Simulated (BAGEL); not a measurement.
**C4H3O− (SMILES C#C/C=C/[O-]) at 4 levels**

We compute a comparison of 4 runs (HF/6-31G*, B3LYP/6-31G*, PBE0/6-31G*, RI-MP2/6-31G*) of C4H3O−. 

Program for the calculation: BAGEL 1.2.2.

2 further runs of the same task are left out: 2 set aside as unsound or not needed.

### 1 The system as given

C4H3O−: 8 atoms, total charge -1, spin state singlet. SMILES: `C#C/C=C/[O-]`. Geometry: relaxed at GFN2-xTB.

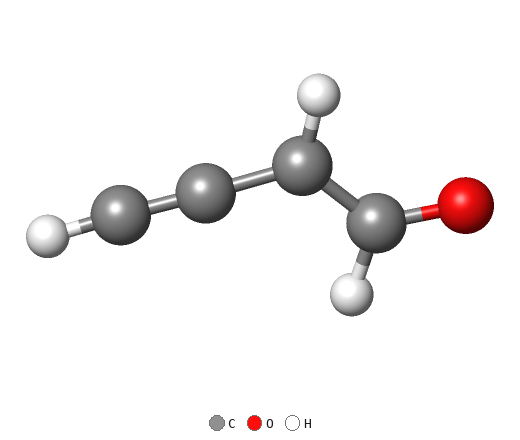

The structure, seen from a chosen angle (carbon grey, oxygen red, hydrogen white).

### 2 A single-point energy at HF/6-31G(d) (density fitting with qzvpp-jkfit, spherical functions) (run 1)

Input file input.json:

```json
{ "bagel" : [

{
  "title" : "molecule",
  "basis" : "6-31gs.json",
  "df_basis" : "qzvpp-jkfit",
  "angstrom" : "true",
  "geometry" : [
    { "atom" : "C", "xyz" : [      -0.848410,       1.620230,       1.071200 ] },
    { "atom" : "C", "xyz" : [      -0.155270,       0.790160,       0.527920 ] },
    { "atom" : "C", "xyz" : [       0.666390,      -0.139100,      -0.097490 ] },
    { "atom" : "C", "xyz" : [       0.182480,      -1.213520,      -0.806490 ] },
    { "atom" : "O", "xyz" : [       0.829320,      -2.106800,      -1.404920 ] },
    { "atom" : "H", "xyz" : [      -1.470800,       2.315420,       1.555640 ] },
    { "atom" : "H", "xyz" : [       1.739410,       0.006810,      -0.009400 ] },
    { "atom" : "H", "xyz" : [      -0.943130,      -1.273200,      -0.836450 ] }
  ]
},

{ "title" : "hf", "charge" : -1 },

{ "title" : "print", "file" : "orbitals.molden", "orbitals" : "true" }

]}
```

The basis set 6-31G* is read from a file made from the Basis Set Exchange's data (not shown).

Run with:

```bash
$ BAGEL_NUM_THREADS=1 BAGEL input.json > input.out
```

The program printed:

```text
* using 1 threads per process

  ===============================================================
  ===============================================================

  *** Geometry ***

  { "atom" : "C", "xyz" : [     -1.603263,      3.061791,      2.024275 ] },
  { "atom" : "C", "xyz" : [     -0.293418,      1.493186,      0.997624 ] },
  { "atom" : "C", "xyz" : [      1.259295,     -0.262861,     -0.184229 ] },
  { "atom" : "C", "xyz" : [      0.344837,     -2.293220,     -1.524045 ] },
  { "atom" : "O", "xyz" : [      1.567188,     -3.981275,     -2.654914 ] },
  { "atom" : "H", "xyz" : [     -2.779409,      4.375510,      2.939734 ] },
  { "atom" : "H", "xyz" : [      3.287009,      0.012869,     -0.017763 ] },
  { "atom" : "H", "xyz" : [     -1.782257,     -2.405999,     -1.580661 ] },

  Number of auxiliary basis functions:      431

  Since a DF basis is specified, we compute 2- and 3-index integrals:
    o Being stored without compression. Storage requirement is 0.020 GB

  Number of basis functions:       76
  Number of electrons      :       35

    * METHOD: MOLECULE                             0.18

  *** RHF ***

  === Nuclear Repulsion ===
   131.2816061773

      * DIIS with orbital gradients will be used.

  === RHF iteration (6-31gs.json) ===
      0       -227.74450205          0.02127490           0.04
      1       -227.90025934          0.01416362           0.04
      2       -227.98399839          0.00277341           0.04
      3       -227.98764280          0.00094613           0.04
      4       -227.98812308          0.00031770           0.04
      5       -227.98820419          0.00016443           0.04
      6       -227.98824132          0.00008357           0.04
      7       -227.98825669          0.00002750           0.04
      8       -227.98825767          0.00001493           0.04
      9       -227.98825787          0.00000786           0.04
     10       -227.98825796          0.00000310           0.04
     11       -227.98825797          0.00000109           0.04
     12       -227.98825797          0.00000057           0.04
     13       -227.98825797          0.00000026           0.04
     14       -227.98825797          0.00000008           0.04
     15       -227.98825797          0.00000004           0.04
     16       -227.98825797          0.00000002           0.04
     17       -227.98825797          0.00000001           0.04
    * SCF iteration converged.

    * Permanent dipole moment:
           (    0.609147,    -0.928595,    -0.638491) a.u.

    * METHOD: HF                                   0.84

    * METHOD: PRINT                                0.02

  ===============================================================
```

It took 1.2 s on 1 thread of Arm Neoverse V1, shared host; peak memory 0.096 GiB.

### 3 A single-point energy at B3LYP/6-31G(d) (density fitting with qzvpp-jkfit, spherical functions) (run 2)

Input file input.json:

```json
{ "bagel": [

{
  "title": "molecule",
  "basis": "6-31gs.json",
  "df_basis": "qzvpp-jkfit",
  "angstrom": true,
  "geometry": [
    { "atom": "C", "xyz": [   -0.848410,    1.620230,    1.071200 ] },
    { "atom": "C", "xyz": [   -0.155270,    0.790160,    0.527920 ] },
    { "atom": "C", "xyz": [    0.666390,   -0.139100,   -0.097490 ] },
    { "atom": "C", "xyz": [    0.182480,   -1.213520,   -0.806490 ] },
    { "atom": "O", "xyz": [    0.829320,   -2.106800,   -1.404920 ] },
    { "atom": "H", "xyz": [   -1.470800,    2.315420,    1.555640 ] },
    { "atom": "H", "xyz": [    1.739410,    0.006810,   -0.009400 ] },
    { "atom": "H", "xyz": [   -0.943130,   -1.273200,   -0.836450 ] }
  ]
},
{ "title": "ks", "xc_func": "b3lyp", "charge": -1 },
{ "title": "print", "file": "orbitals.molden", "orbitals": true }

]}
```

The basis set 6-31G* is read from a file made from the Basis Set Exchange's data (not shown).

Run with:

```bash
$ BAGEL_NUM_THREADS=1 BAGEL input.json > input.out
```

The program printed:

```text
* using 1 threads per process

  ===============================================================
  ===============================================================

  *** Geometry ***

  { "atom" : "C", "xyz" : [     -1.603263,      3.061791,      2.024275 ] },
  { "atom" : "C", "xyz" : [     -0.293418,      1.493186,      0.997624 ] },
  { "atom" : "C", "xyz" : [      1.259295,     -0.262861,     -0.184229 ] },
  { "atom" : "C", "xyz" : [      0.344837,     -2.293220,     -1.524045 ] },
  { "atom" : "O", "xyz" : [      1.567188,     -3.981275,     -2.654914 ] },
  { "atom" : "H", "xyz" : [     -2.779409,      4.375510,      2.939734 ] },
  { "atom" : "H", "xyz" : [      3.287009,      0.012869,     -0.017763 ] },
  { "atom" : "H", "xyz" : [     -1.782257,     -2.405999,     -1.580661 ] },

  Number of auxiliary basis functions:      431

  Since a DF basis is specified, we compute 2- and 3-index integrals:
    o Being stored without compression. Storage requirement is 0.020 GB

  Number of basis functions:       76
  Number of electrons      :       35

    * METHOD: MOLECULE                             0.18

  *** Kohn-Sham DFT ***

    * Removing 13959 points whose weight is below 1.00e-10
    * Grid points: 105289

  === Nuclear Repulsion ===
   131.2816061773

       - DIIS with orbital gradients will be used.

  === KS iteration (b3lyp / 6-31gs.json) ===
      0       -192.55765626          0.14370787           0.29
      1       -133.91422811          0.22048220           0.28
      2       -120.21863724          0.22461797           0.27
      3       -209.59884986          0.17451130           0.28
      4       -219.54801715          0.12670595           0.28
      5       -229.16677529          0.02255048           0.28
[... 15 lines of this table left out ...]
     21       -229.37914367          0.00000002           0.27
     22       -229.37914366          0.00000000           0.28
    * SCF iteration converged.

    * Permanent dipole moment:
           (    0.370919,    -0.758039,    -0.521245) a.u.

    * METHOD: KS                                   6.87

    * METHOD: PRINT                                0.02

  ===============================================================
```

Wall time 7.2 s (1 thread of Arm Neoverse V1, shared host); peak memory 0.38 GiB.

### 4 The energy at PBE0/6-31G(d) (density fitting with qzvpp-jkfit, spherical functions) (run 3)

Input file input.json:

```json
{ "bagel" : [

{
  "title" : "molecule",
  "basis" : "6-31gs.json",
  "df_basis" : "qzvpp-jkfit",
  "angstrom" : true,
  "geometry" : [
    { "atom" : "C", "xyz" : [   -0.848410,    1.620230,    1.071200 ] },
    { "atom" : "C", "xyz" : [   -0.155270,    0.790160,    0.527920 ] },
    { "atom" : "C", "xyz" : [    0.666390,   -0.139100,   -0.097490 ] },
    { "atom" : "C", "xyz" : [    0.182480,   -1.213520,   -0.806490 ] },
    { "atom" : "O", "xyz" : [    0.829320,   -2.106800,   -1.404920 ] },
    { "atom" : "H", "xyz" : [   -1.470800,    2.315420,    1.555640 ] },
    { "atom" : "H", "xyz" : [    1.739410,    0.006810,   -0.009400 ] },
    { "atom" : "H", "xyz" : [   -0.943130,   -1.273200,   -0.836450 ] }
  ]
},
{ "title" : "ks", "xc_func" : "pbe0", "charge" : -1 },
{ "title" : "print", "file" : "orbitals.molden", "orbitals" : true }

]}
```

The basis set 6-31G* is read from a file made from the Basis Set Exchange's data (not shown).

Run with:

```bash
$ BAGEL_NUM_THREADS=1 BAGEL input.json > input.out
```

The program printed:

```text
* using 1 threads per process

  ===============================================================
  ===============================================================

  *** Geometry ***

  { "atom" : "C", "xyz" : [     -1.603263,      3.061791,      2.024275 ] },
  { "atom" : "C", "xyz" : [     -0.293418,      1.493186,      0.997624 ] },
  { "atom" : "C", "xyz" : [      1.259295,     -0.262861,     -0.184229 ] },
  { "atom" : "C", "xyz" : [      0.344837,     -2.293220,     -1.524045 ] },
  { "atom" : "O", "xyz" : [      1.567188,     -3.981275,     -2.654914 ] },
  { "atom" : "H", "xyz" : [     -2.779409,      4.375510,      2.939734 ] },
  { "atom" : "H", "xyz" : [      3.287009,      0.012869,     -0.017763 ] },
  { "atom" : "H", "xyz" : [     -1.782257,     -2.405999,     -1.580661 ] },

  Number of auxiliary basis functions:      431

  Since a DF basis is specified, we compute 2- and 3-index integrals:
    o Being stored without compression. Storage requirement is 0.020 GB

  Number of basis functions:       76
  Number of electrons      :       35

    * METHOD: MOLECULE                             0.18

  *** Kohn-Sham DFT ***

    * Removing 13959 points whose weight is below 1.00e-10
    * Grid points: 105289

  === Nuclear Repulsion ===
   131.2816061773

       - DIIS with orbital gradients will be used.

  === KS iteration (pbe0 / 6-31gs.json) ===
      0       -192.28059991          0.14329707           0.28
      1       -134.47621572          0.21934007           0.26
      2       -120.31867588          0.23193842           0.25
      3       -210.37749948          0.17274866           0.26
      4       -217.54846201          0.12198918           0.26
      5       -225.42980046          0.07216572           0.26
[... 15 lines of this table left out ...]
     21       -229.11053439          0.00000001           0.25
     22       -229.11053439          0.00000000           0.25
    * SCF iteration converged.

    * Permanent dipole moment:
           (    0.388823,    -0.765289,    -0.526468) a.u.

    * METHOD: KS                                   6.49

    * METHOD: PRINT                                0.02

  ===============================================================
```

Run time: 6.9 s. Hardware: 1 thread of Arm Neoverse V1, shared host; peak memory 0.38 GiB.

### 5 A single-point energy at RI-MP2/6-31G(d) (density fitting with qzvpp-jkfit, spherical functions) (run 4)

Input file mp2.json:

```json
{ "bagel" : [

{
  "title" : "molecule",
  "basis" : "6-31gs.json",
  "df_basis" : "qzvpp-jkfit",
  "angstrom" : true,
  "geometry" : [
    { "atom" : "C", "xyz" : [      -0.848410,       1.620230,       1.071200 ] },
    { "atom" : "C", "xyz" : [      -0.155270,       0.790160,       0.527920 ] },
    { "atom" : "C", "xyz" : [       0.666390,      -0.139100,      -0.097490 ] },
    { "atom" : "C", "xyz" : [       0.182480,      -1.213520,      -0.806490 ] },
    { "atom" : "O", "xyz" : [       0.829320,      -2.106800,      -1.404920 ] },
    { "atom" : "H", "xyz" : [      -1.470800,       2.315420,       1.555640 ] },
    { "atom" : "H", "xyz" : [       1.739410,       0.006810,      -0.009400 ] },
    { "atom" : "H", "xyz" : [      -0.943130,      -1.273200,      -0.836450 ] }
  ]
},

{
  "title" : "hf",
  "charge" : -1
},

{
  "title" : "mp2",
  "charge" : -1,
  "ncore" : 5
}

]}
```

The basis set 6-31G* is read from a file made from the Basis Set Exchange's data (not shown).

Run with:

```bash
$ BAGEL_NUM_THREADS=1 BAGEL mp2.json > mp2.out
```

The program printed:

```text
* using 1 threads per process

  ===============================================================
  ===============================================================

  *** Geometry ***

  { "atom" : "C", "xyz" : [     -1.603263,      3.061791,      2.024275 ] },
  { "atom" : "C", "xyz" : [     -0.293418,      1.493186,      0.997624 ] },
  { "atom" : "C", "xyz" : [      1.259295,     -0.262861,     -0.184229 ] },
[... 4 lines of this table left out ...]
  { "atom" : "H", "xyz" : [     -1.782257,     -2.405999,     -1.580661 ] },

  Number of auxiliary basis functions:      431

  Since a DF basis is specified, we compute 2- and 3-index integrals:
    o Being stored without compression. Storage requirement is 0.020 GB

  Number of basis functions:       76
  Number of electrons      :       35

    * METHOD: MOLECULE                             0.18

  *** RHF ***

  === Nuclear Repulsion ===
   131.2816061773

      * DIIS with orbital gradients will be used.

  === RHF iteration (6-31gs.json) ===
      0       -227.74450205          0.02127490           0.04
      1       -227.90025934          0.01416362           0.04
      2       -227.98399839          0.00277341           0.04
[... 14 lines of this table left out ...]
     17       -227.98825797          0.00000001           0.04
    * SCF iteration converged.

    * Permanent dipole moment:
           (    0.609147,    -0.928595,    -0.638491) a.u.

    * METHOD: HF                                   0.88

  *** RHF ***

  === Nuclear Repulsion ===
   131.2816061773

      * DIIS with orbital gradients will be used.

  === RHF iteration (6-31gs.json) ===
      0       -227.98825797          0.00000000           0.04
    * SCF iteration converged.

    * Permanent dipole moment:
           (    0.609147,    -0.928595,    -0.638491) a.u.

  === DF-MP2 calculation ===

    * freezing 5 orbitals
    * 3-index integral transformation done
    * assembly done

      MP2 correlation energy:   -0.6739229971      0.03

      MP2 total energy:       -228.6621809673

    * METHOD: MP2                                  0.13

  ===============================================================
```

Wall time 1.3 s (1 thread of Arm Neoverse V1, shared host); peak memory 0.096 GiB.

### 6 Overview of the runs

| run | level | frozen core orbitals | energy (Eh) | HOMO energy (eV) | LUMO energy (eV) | HOMO–LUMO gap (eV) | wall time |
| --- | --- | --- | --- | --- | --- | --- | --- |
| 1 | HF/6-31G* (density fitting with qzvpp-jkfit, spherical functions) | – | -227.988258 | -1.94 | 10.31 | 12.26 | 1.2 s |
| 2 | B3LYP/6-31G* (density fitting with qzvpp-jkfit, spherical functions) | – | -229.379144 | 0.73 | 6.31 | 5.58 | 7.2 s |
| 3 | PBE0/6-31G* (density fitting with qzvpp-jkfit, spherical functions) | – | -229.110534 | 0.45 | 6.44 | 5.99 | 6.9 s |
| 4 | RI-MP2/6-31G* (density fitting with qzvpp-jkfit, spherical functions) | 5 | -228.662181 | – | – | – | 1.3 s |

### 7 Outcome

| quantity | value |
| --- | --- |
| run 4: total energy | -228.66218 Eh |
| run 4: correlation energy (5 core orbitals frozen) | -673.9 mEh |

In words: Over runs 1, 2, 3 the HOMO–LUMO gap runs from 5.58 eV (B3LYP/6-31G*) to 12.26 eV (HF/6-31G*). Exact exchange widens orbital gaps. The empty levels of an anion lie above zero and hang on the basis. Totals of different functionals can't be ranked against each other. In runs 2, 3 the HOMO lies above zero, so the outermost electron may be held by the basis alone. All runs together took 17 s, the longest 7.2 s.
